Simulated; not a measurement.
# Run report: C2H8AlFS, geometry relaxation (part 1 of 2)

C2H8AlFS, computed with UKS B3LYP-D4/def2-SVP.

The input holds or restrains some coordinates. It belongs to a series of runs on one base structure; here: pulled along the bonds that form and break, towards end B. Figures and captions count atoms from 1; the log counts them from 0 in places.

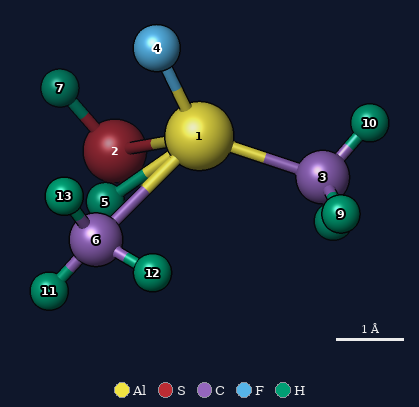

The input geometry (ball-and-stick view, seen at a tilt; atoms are numbered from 1 in the order of the input). Sticks mark near contacts.

## Key numbers

- outcome: converged under the restraints of the input
- total energy: −22348.6743 eV
- mean-field energy: −22348.2969 eV
- largest force (length of the vector) at the end, held atoms and coordinates included: 0.393 eV/Å
- hardware: 4 threads of Arm Neoverse N1, 16 GiB of memory available, shared host
- wall time: 67 s (CPU time 4.2 min)
- peak memory: 0.41 GiB

## Input
```yaml
crystal:
  periodic: [false, false, false]
  atoms:
    - { symbol: Al, position_ang: [0.6268, -0.1075, 0.3804] }
    - { symbol: S, position_ang: [1.1769, 0.3051, -2.1653] }
    - { symbol: C, position_ang: [0.1323, -1.9597, 0.8321] }
    - { symbol: F, position_ang: [1.5851, 0.9473, 1.2107] }
    - { symbol: H, position_ang: [-0.1203, 0.8373, -1.0357] }
    - { symbol: C, position_ang: [-1.1132, 1.2832, -0.1635] }
    - { symbol: H, position_ang: [1.8855, 1.3695, -1.8006] }
    - { symbol: H, position_ang: [-0.1827, -2.4935, -0.0676] }
    - { symbol: H, position_ang: [-0.6956, -2.0171, 1.5433] }
    - { symbol: H, position_ang: [0.9633, -2.5189, 1.2677] }
    - { symbol: H, position_ang: [-1.7743, 1.7285, -0.9018] }
    - { symbol: H, position_ang: [-1.7084, 0.5528, 0.3915] }
    - { symbol: H, position_ang: [-0.7755, 2.0731, 0.5089] }
magnetization:
  spin_polarized: true
basis:
  gaussian: { orbitals: def2-SVP }
hamiltonian:
  xc: b3lyp
  dispersion: d4
relax:
  f_tol: 0.15
  max_steps: 25
  restrain:
    - { distance: [0, 5], at: 1.97, k: 30.0 }
    - { distance: [4, 1], at: 1.36, k: 30.0 }
    - { distance: [0, 1], at: 3.56, k: 30.0 }
    - { distance: [4, 5], at: 2.37, k: 30.0 }
```

Launched with:
```bash
dft run input.yaml --threads 4 --pin off --max-ram 5120MiB --backend cpu --events-out ev --progress --plain --runs-dir out
```

## Log
```
The last accepted step is kept in [file] (removed where the run ends without a failure and the disk answers)
Engine: dft, aarch64-unknown-linux-gnu
Functional definition: B3LYP
  parameter a0 = 0.2
  parameter ax = 0.72
  parameter ac = 0.81
  exchange = (1 - a0 - ax)*slater_x + ax*b88_x + a0*exact_x
  correlation = (1 - ac)*vwn_rpa_c + ac*lyp_c
1242 factors; integrals over basis functions are off by at most 3.1e-4 eV
mean field evaluation 1: about -22336.3561 eV, gradient 5.0e1 eV
mean field evaluation 2: about -22328.3991 eV, gradient 6.4e1 eV
mean field evaluation 4: about -22347.5989 eV, gradient 2.6e0 eV
mean field evaluation 8: about -22347.6422 eV, gradient 3.5e-2 eV
mean field -22347.64216663 eV, -821.2607018479 hartree, gradient 2.1e-5 eV, S^2 0.000000; 0 other end points of the search recorded, 0 dependent functions left out
the calculation of the forces begins
reference -22347.64244143 eV, -821.2607119463 hartree; 29, 29 occupied and 89, 89 virtual orbitals, 1242 factors
relax step   1: F+E_penalty+E_count = -22348.05587803 eV  Δ(F+E_penalty+E_count) = +0.000e0 eV  max|allowed force component| = 2.090e0 eV/Å  E_restraint = 31.52183520 eV  max|allowed force component, restraints' pulls added| = 2.870e1 eV/Å  Δτ_max = 0.0000 Å  (29 SCF iters, accepted)
  distance Al 0 - C 5 = 2.2929 Å
  distance H 4 - S 1 = 1.8005 Å
  distance Al 0 - S 1 = 2.6369 Å
  distance H 4 - C 5 = 1.3948 Å
these checks for a lower state are left out or cut short: starts, cluster_reference, orbital_swaps, neighbouring_geometries, increment
1242 factors; integrals over basis functions are off by at most 3.5e-4 eV
mean field evaluation 16: about -22346.3480 eV, gradient 8.4e0 eV
mean field -22347.02660871 eV, -821.2380805115 hartree, gradient 8.6e-5 eV, S^2 0.000000; 0 other end points of the search recorded, 0 dependent functions left out
[... from here on the field's lines of each further geometry are left out, up to the last ...]
relax step   2: F+E_penalty+E_count = -22347.43452535 eV  Δ(F+E_penalty+E_count) = +6.214e-1 eV  max|allowed force component| = 2.219e0 eV/Å  E_restraint = 17.01746390 eV  max|allowed force component, restraints' pulls added| = 2.069e1 eV/Å  Δτ_max = 0.1949 Å  (31 SCF iters, accepted)
relax step   3: F+E_penalty+E_count = -22347.24233509 eV  Δ(F+E_penalty+E_count) = +1.922e-1 eV  max|allowed force component| = 2.989e0 eV/Å  E_restraint = 7.45061589 eV  max|allowed force component, restraints' pulls added| = 1.330e1 eV/Å  Δτ_max = 0.1948 Å  (29 SCF iters, accepted)
relax step   4: F+E_penalty+E_count = -22347.36048984 eV  Δ(F+E_penalty+E_count) = -1.182e-1 eV  max|allowed force component| = 2.888e0 eV/Å  E_restraint = 1.86460161 eV  max|allowed force component, restraints' pulls added| = 5.917e0 eV/Å  Δτ_max = 0.1948 Å  (30 SCF iters, accepted)
relax step   5: F+E_penalty+E_count = -22347.95578071 eV  Δ(F+E_penalty+E_count) = -5.953e-1 eV  max|allowed force component| = 1.483e0 eV/Å  E_restraint = 0.07717332 eV  max|allowed force component, restraints' pulls added| = 1.279e0 eV/Å  Δτ_max = 0.1925 Å  (30 SCF iters, accepted)
relax step   6: F+E_penalty+E_count = -22348.41406133 eV  Δ(F+E_penalty+E_count) = -4.583e-1 eV  max|allowed force component| = 8.638e-1 eV/Å  E_restraint = 0.01276807 eV  max|allowed force component, restraints' pulls added| = 9.523e-1 eV/Å  Δτ_max = 0.1949 Å  (28 SCF iters, accepted)
relax step   7: F+E_penalty+E_count = -22348.51827879 eV  Δ(F+E_penalty+E_count) = -1.042e-1 eV  max|allowed force component| = 5.301e-1 eV/Å  E_restraint = 0.00600956 eV  max|allowed force component, restraints' pulls added| = 4.729e-1 eV/Å  Δτ_max = 0.2000 Å  (28 SCF iters, accepted)
relax step   8: F+E_penalty+E_count = -22348.59151514 eV  Δ(F+E_penalty+E_count) = -7.324e-2 eV  max|allowed force component| = 4.392e-1 eV/Å  E_restraint = 0.00366892 eV  max|allowed force component, restraints' pulls added| = 2.253e-1 eV/Å  Δτ_max = 0.2000 Å  (28 SCF iters, accepted)
relax step   9: F+E_penalty+E_count = -22348.62998548 eV  Δ(F+E_penalty+E_count) = -3.847e-2 eV  max|allowed force component| = 3.813e-1 eV/Å  E_restraint = 0.00331642 eV  max|allowed force component, restraints' pulls added| = 2.292e-1 eV/Å  Δτ_max = 0.1740 Å  (28 SCF iters, accepted)
relax step  10: F+E_penalty+E_count = -22348.64858786 eV  Δ(F+E_penalty+E_count) = -1.860e-2 eV  max|allowed force component| = 3.762e-1 eV/Å  E_restraint = 0.00263553 eV  max|allowed force component, restraints' pulls added| = 1.493e-1 eV/Å  Δτ_max = 0.1407 Å  (29 SCF iters, accepted)
relax step  11: F+E_penalty+E_count = -22348.65617358 eV  Δ(F+E_penalty+E_count) = -7.586e-3 eV  max|allowed force component| = 5.880e-1 eV/Å  E_restraint = 0.00637518 eV  max|allowed force component, restraints' pulls added| = 5.880e-1 eV/Å  Δτ_max = 0.1933 Å  (28 SCF iters, accepted)
relax step  12: F+E_penalty+E_count = -22348.67136803 eV  Δ(F+E_penalty+E_count) = -1.519e-2 eV  max|allowed force component| = 4.290e-1 eV/Å  E_restraint = 0.00226715 eV  max|allowed force component, restraints' pulls added| = 2.123e-1 eV/Å  Δτ_max = 0.0783 Å  (30 SCF iters, accepted)
the calculation of the forces begins
reference -22348.29693556 eV, -821.2847641620 hartree; 29, 29 occupied and 89, 89 virtual orbitals, 1242 factors
relax step  13: F+E_penalty+E_count = -22348.67399193 eV  Δ(F+E_penalty+E_count) = -2.624e-3 eV  max|allowed force component| = 3.628e-1 eV/Å  E_restraint = 0.00214271 eV  max|allowed force component, restraints' pulls added| = 1.092e-1 eV/Å  Δτ_max = 0.0496 Å  (29 SCF iters, accepted)
```

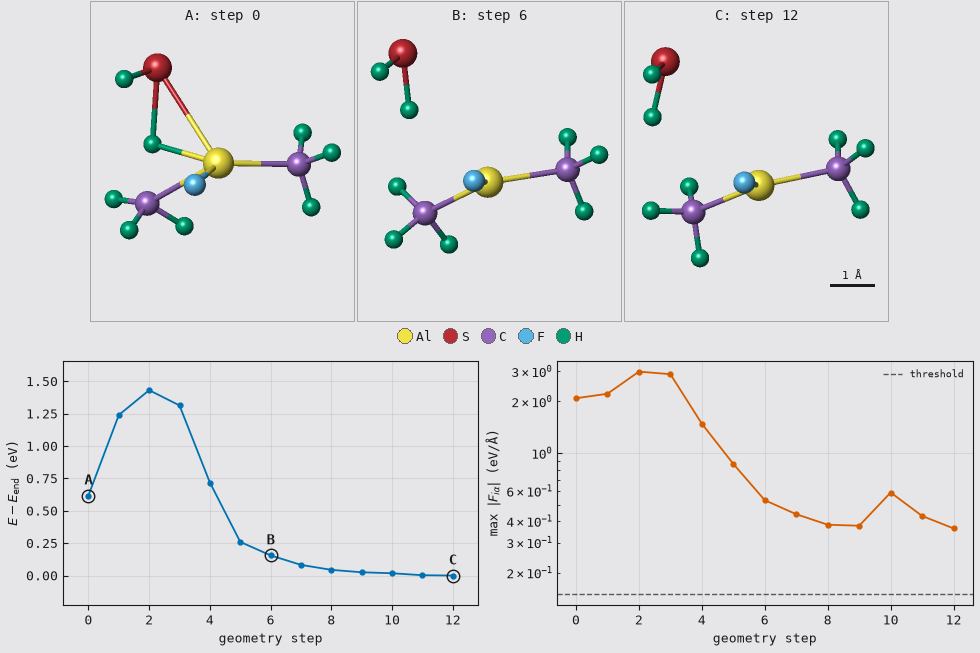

Frames of the restrained relaxation (ball-and-stick view, seen at a tilt) above the curves, on which the letters mark them (the first geometry is step 0 here and step 1 in the log).

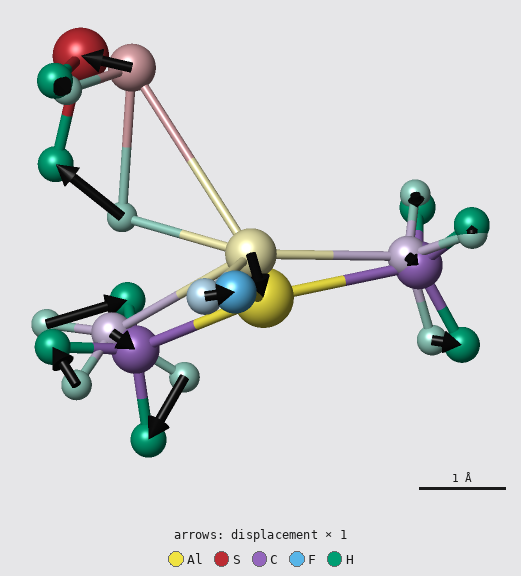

Start (faint) and end (solid) with the displacements as black arrows, at true length (ball-and-stick view, seen at a tilt). The two geometries are laid on each other by the best rigid fit. Over 12 geometry steps the energy falls by 0.618 eV. The largest force component goes from 2.1 to 0.36 eV/Å. The largest moves after the best rigid fit, 0.99 Å, are those of H5 and H11. Largest moves by element: H 0.99 Å, S 0.61 Å, Al 0.55 Å, F 0.36 Å, C 0.34 Å. Distances before and after: Al1–H5 1.859 → 2.982 Å, Al1–S2 2.637 → 3.550 Å, S2–H5 1.801 → 1.359 Å, Al1–C6 2.293 → 1.966 Å. New bonds form: S2–H5 (1.80 → 1.36 Å). Among the angles that change: Al1–C6–H11 150.6° → 112.9°, Al1–C6–H12 83.5° → 110.3°, Al1–C6–H13 93.3° → 112.2°. (Atoms are counted from 1 in the order of the input.)

```
  distance Al 0 - C 5 = 1.9660 Å
  distance H 4 - S 1 = 1.3592 Å
  distance Al 0 - S 1 = 3.5505 Å
  distance H 4 - C 5 = 2.3760 Å
1242 factors; integrals over basis functions are off by at most 5.3e-4 eV
mean field -22348.29665840 eV, -821.2847539766 hartree, gradient 9.9e-6 eV, S^2 0.000000; 1 other end points of the search recorded, 0 dependent functions left out
the calculation of the forces begins
reference -22348.29693556 eV, -821.2847641620 hartree; 29, 29 occupied and 89, 89 virtual orbitals, 1242 factors
Total energy: -22348.67426909 eV, -821.2986309136 hartree
Atom 0 at     0.236914    -0.110498     0.774081 Å, force    -0.006755     0.149883    -0.362763 eV/Å
Atom 1 at     1.229048     0.788053    -2.514412 Å, force    -0.131241    -0.056774     0.268117 eV/Å
Atom 2 at     0.066163    -2.038472     0.970612 Å, force     0.002421    -0.007296     0.016878 eV/Å
Atom 3 at     1.633387     0.643920     1.319212 Å, force     0.022868    -0.009540     0.039607 eV/Å
Atom 4 at     0.192169     1.340250    -1.830724 Å, force     0.203092     0.008931    -0.260377 eV/Å
Atom 5 at    -1.159786     1.102632     0.108627 Å, force    -0.075623    -0.093947     0.296103 eV/Å
Atom 6 at     2.137711     1.526809    -1.837646 Å, force     0.003869     0.003015     0.020447 eV/Å
Atom 7 at    -0.320523    -2.500372     0.046060 Å, force    -0.001805     0.002198    -0.001990 eV/Å
Atom 8 at    -0.651042    -2.287149     1.773326 Å, force     0.003449    -0.007503     0.002491 eV/Å
Atom 9 at     1.024489    -2.521530     1.219010 Å, force     0.004540    -0.004383     0.003082 eV/Å
Atom 10 at    -1.653637     0.727962    -0.801898 Å, force    -0.014808    -0.037310    -0.042337 eV/Å
Atom 11 at    -1.962915     1.212903     0.860393 Å, force    -0.001121     0.026361     0.018831 eV/Å
Atom 12 at    -0.772077     2.115592    -0.086541 Å, force    -0.008885     0.026368     0.001911 eV/Å
Dipole moment:    -0.291365     0.017088    -0.049090 e Å
```

## Trajectory as extended XYZ (Å, eV, eV/Å), 13 frames, from step=1 to step=13
```
13
Properties=species:S:1:pos:R:3:forces:R:3 step=1 energy=-22348.05588
Al    0.6268   -0.1075    0.3804   -0.1413  -0.4375  -2.0897
S     1.1769    0.3051   -2.1653   -0.0340  -1.1086   0.8937
C     0.1323   -1.9597    0.8321   -0.0106   0.7010  -0.0574
F     1.5851    0.9473    1.2107    0.3135   0.3181   0.5345
H    -0.1203    0.8373   -1.0357   -1.6460   0.8701   0.7031
C    -1.1132    1.2832   -0.1635    1.4001  -0.8273  -0.0887
H     1.8855    1.3695   -1.8006    0.3808   0.5474   0.1481
H    -0.1827   -2.4935   -0.0676   -0.0740  -0.0908  -0.3339
H    -0.6956   -2.0171    1.5433   -0.2619   0.0583   0.2544
H     0.9633   -2.5189    1.2677    0.3547  -0.0456   0.1033
H    -1.7743    1.7285   -0.9018   -0.0639  -0.0092  -0.5255
H    -1.7084    0.5528    0.3915   -0.3238  -0.2320   0.2352
H    -0.7755    2.0731    0.5089    0.1062   0.2561   0.2230
```
